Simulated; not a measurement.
# A family of molecules: the HOMO–LUMO gap

One atom is swapped for its congeners: C2H8BN `BN(C)C`; C2H8AlN `C[N](C)[AlH2]`; C2H8InN `C[N](C)[InH2]`. The Ga member is missing. All are singlets with charge 0.

Shapes, held fixed at every level: PBE0-D4/def2-TZVP. Programs: an electronic-structure code. Values in eV.

```tsv
level	C2H8BN	C2H8AlN	C2H8InN
SPW92/def2-TZVPP	5.38	3.72	2.91
r2SCAN-D4/def2-TZVPP	6.01	4.30	3.38
B3LYP-D4/def2-TZVPP	7.15	5.32	4.32
BHLYP-D4/def2-TZVPP	9.62	7.60	6.44
PBE0-D4/def2-TZVPP	7.60	5.72	4.74
wB97X-V/def2-TZVPP	12.01	9.92	8.70
```

At wB97X-V/def2-TZVPP the HOMO–LUMO gap falls at every step, from 12.01 to 8.70 eV. Every level shows the same order. For atoms past krypton def2 sets carry core potentials with scalar relativity. Orbital gaps aren't excitation energies, and the LUMO depends on the basis.

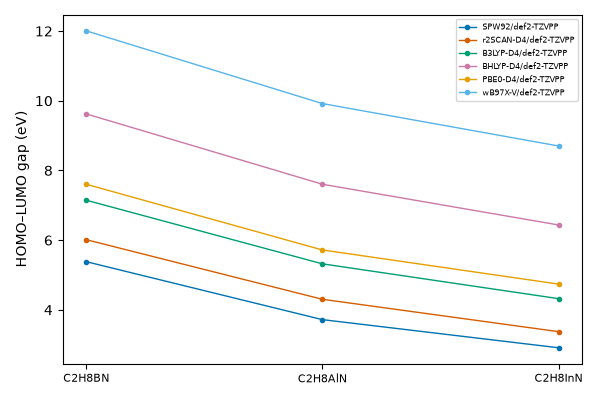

The trend along the series, level by level.

Run times: 18 timed runs behind this (inputs of 12 atoms) needed 1.2 to 17 s of wall time each (median 6 s), on 2 to 4 threads (processor not recorded). The program was a development build.
